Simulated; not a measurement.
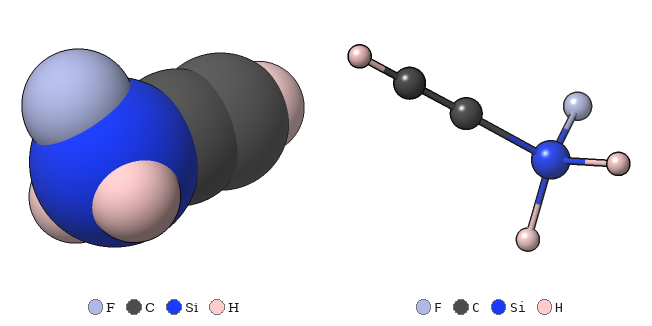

(Drawn from a calculation with the program.)

The same structure drawn twice, from different directions.

Identify the structure.

The molecule is C2H3FSi. The point group is Cs. Coordination: 2 C linear; 1 Si tetrahedral.

Run time: the run behind this (7 atoms in its input) took 18 s on 2 threads of Arm Neoverse V2. The host was shared, and the program was a development build.
